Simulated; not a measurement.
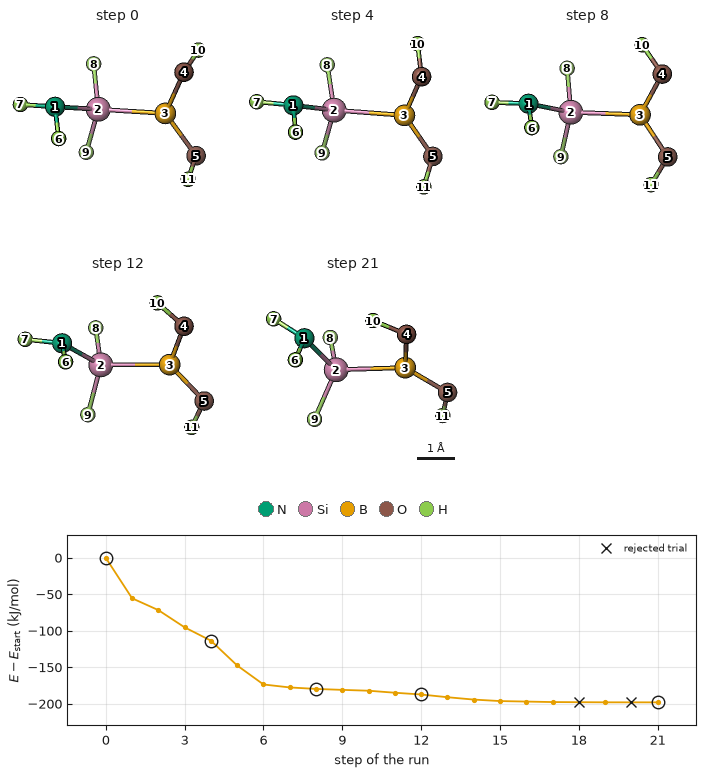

Frames of a relaxation of BSiNH₆O₂ (coarse preliminary run), marked on the history of the run. A ball-and-stick model, seen face on.

The start comes from a force field.

Method: RKS PBE-D4/def2-SVP. Set-up: force threshold 0.03 eV/Å; at most 200 steps.

**What happens along the run?**

The largest move after the best rigid fit is that of H10, 2.02 Å. By element the largest moves are H 2.02 Å, N 0.62 Å, O 0.55 Å, Si 0.35 Å, B 0.24 Å. Some distances before and after: B3–O4 1.546 → 1.364 Å, Si2–B3 1.946 → 2.051 Å, B3–O5 1.450 → 1.370 Å, N1–Si2 1.848 → 1.792 Å. Bond angles that change, for instance: Si2–N1–H7 103.9° → 116.6°, N1–Si2–B3 109.6° → 97.7°, Si2–B3–O5 121.4° → 131.7°. Among other motions, groups turn about B3–O4 by about 90°, B3–O5 by about 85°, Si2–B3 by about 40°. Over 19 accepted moves (21 points after the start) the energy falls by 197.9 kJ/mol. The largest force component goes from 3.8 to 0.017 eV/Å. The line search rejected the trial steps at points 18, 20 of the run, counted from 0. Cost: 22 s on 4 threads of Arm Neoverse V2, on a shared host. From step 0 to 4: H10 moves most (0.50 Å), energy −113.4 kJ/mol. From step 4 to 8: H11 moves most (0.58 Å), energy −66.1 kJ/mol. From step 8 to 12: H10 moves most (0.68 Å), energy −7.63 kJ/mol. From step 12 to 21: H atoms move most (0.70 Å), energy −10.8 kJ/mol.

```
step  E − E(0), kJ/mol  largest force component, eV/Å      note
   0              0.00                         3.8002          
   1            -55.36                         2.3289          
   2            -71.59                         1.8945          
   3            -95.17                         0.8297          
   4           -113.44                         1.1646          
   5           -147.44                         1.4810          
   6           -173.44                         0.5553          
   7           -177.51                         0.4610          
   8           -179.54                         0.1367          
   9           -180.84                         0.5099          
  10           -182.00                         0.4888          
  11           -184.76                         0.4666          
  12           -187.17                         0.3692          
  13           -190.90                         0.2276          
  14           -194.14                         0.3181          
  15           -196.17                         0.4620          
  16           -196.86                         0.2165          
  17           -197.55                         0.1542          
  18           -197.09                         0.4712  rejected
  19           -197.89                         0.0570          
  20           -197.84                         0.0831  rejected
  21           -197.94                         0.0175
```
